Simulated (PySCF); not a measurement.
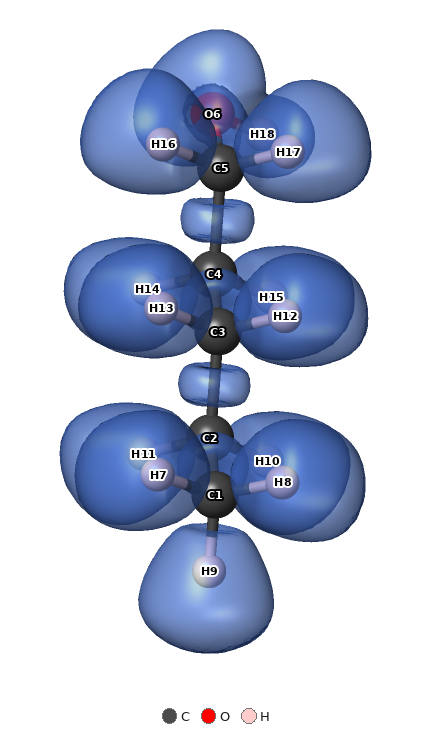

Figure 1: C$_{5}$H$_{12}$O (SMILES CCCCCO). Isosurface of the ELF at 0.75 (blue), seen at an oblique angle. Only the valence region is drawn (cores and ρ < 0.01 e/Å³ removed).

Geometry: PBE0-D3(BJ)/def2-TZVP.

Theory: PBE0/pcSseg-2, SCF density, gas phase, non-relativistic in PySCF 2.14.0.

```yaml
atoms:
  - { symbol: C, position_ang: [2.7254, 0.3176, 0.4267] }
  - { symbol: C, position_ang: [1.3788, 0.7222, -0.1465] }
  - { symbol: C, position_ang: [0.2695, -0.2596, 0.1943] }
  - { symbol: C, position_ang: [-1.0820, 0.1377, -0.3741] }
  - { symbol: C, position_ang: [-2.1774, -0.8526, -0.0342] }
  - { symbol: O, position_ang: [-3.4260, -0.5209, -0.6052] }
  - { symbol: H, position_ang: [3.0354, -0.6610, 0.0495] }
  - { symbol: H, position_ang: [2.6852, 0.2514, 1.5175] }
  - { symbol: H, position_ang: [3.5057, 1.0361, 0.1662] }
  - { symbol: H, position_ang: [1.1042, 1.7170, 0.2229] }
  - { symbol: H, position_ang: [1.4537, 0.8147, -1.2359] }
  - { symbol: H, position_ang: [0.1957, -0.3557, 1.2848] }
  - { symbol: H, position_ang: [0.5423, -1.2549, -0.1781] }
  - { symbol: H, position_ang: [-1.0209, 0.2331, -1.4635] }
  - { symbol: H, position_ang: [-1.3613, 1.1281, 0.0104] }
  - { symbol: H, position_ang: [-1.9249, -1.8398, -0.4308] }
  - { symbol: H, position_ang: [-2.2607, -0.9567, 1.0578] }
  - { symbol: H, position_ang: [-3.6728, 0.3544, -0.2960] }
```

Q: Where are the electrons localised?

A: The surface consists of four regions between bonded C–C atoms (shared pairs), eleven regions around hydrogen nuclei and one joined region spread over several atoms (H, O), in which their bonds and any lone pairs are merged.

Values along some short contacts:
C–O (1.41 Å): the ELF peaks at about 0.90 between the atoms, as expected for a shared but strongly polarised pair. C–C (1.52 Å): the ELF peaks at about 0.95 between the atoms, as expected for a covalent bond.

The PBE0/pcSseg-2 NMR shielding run behind this (18 atoms in its input) took 80 s (wall time) on 2 threads of Intel Xeon Platinum 8259CL, with a peak memory of 2.6 GiB. The host was shared with other jobs.
